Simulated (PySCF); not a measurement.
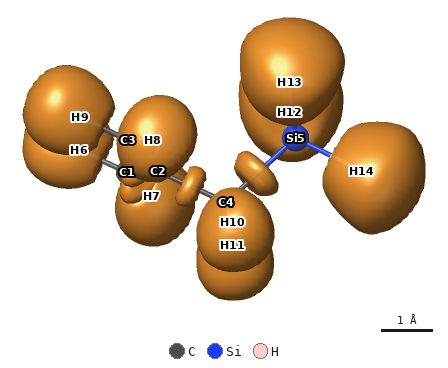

Figure. C4H9Si (SMILES [CH2]C(=C)C[SiH3]) (doublet). Isosurface of the electron localisation function at 0.85 (orange), seen from one side. Core shells and regions of very low density are left out.

Geometry: GFN2-xTB.

Computed with UKS B3LYP, pcH-1 on C H Si, non-relativistic, mean-field spin-orbit, GIAO (PySCF).

```yaml
atoms:
  - { symbol: C, position_ang: [-1.5763, -1.0052, -0.1563] }
  - { symbol: C, position_ang: [-0.8284, 0.0966, 0.1945] }
  - { symbol: C, position_ang: [-1.2625, 1.3768, -0.0692] }
  - { symbol: C, position_ang: [0.5084, -0.1030, 0.8442] }
  - { symbol: Si, position_ang: [1.8862, -0.2189, -0.4694] }
  - { symbol: H, position_ang: [-2.5312, -0.8983, -0.6387] }
  - { symbol: H, position_ang: [-1.2342, -2.0034, 0.0486] }
  - { symbol: H, position_ang: [-0.6764, 2.2351, 0.2052] }
  - { symbol: H, position_ang: [-2.2062, 1.5553, -0.5525] }
  - { symbol: H, position_ang: [0.7197, 0.7266, 1.5193] }
  - { symbol: H, position_ang: [0.4974, -1.0145, 1.4423] }
  - { symbol: H, position_ang: [1.6131, -1.3497, -1.3567] }
  - { symbol: H, position_ang: [1.9226, 1.0207, -1.2464] }
  - { symbol: H, position_ang: [3.1669, -0.4185, 0.2129] }
```

**Where are the electrons localised?**

The surface consists of three regions between bonded C–C atoms (shared pairs), one region between bonded C–Si atoms (shared pairs) and nine regions around hydrogen nuclei. Profiles from the grid: C–C (1.38 Å): the ELF peaks at about 0.95 between the atoms, as expected for localised, covalent bonding. C–Si (1.91 Å): the ELF peaks at about 0.95 between the atoms, as expected for localised, covalent bonding.

Run time: the PySCF run behind this (14 atoms in its input) took 31 s of wall time on one thread of AMD EPYC 7B13, with a peak memory of 0.86 GiB. The host was shared with other jobs.
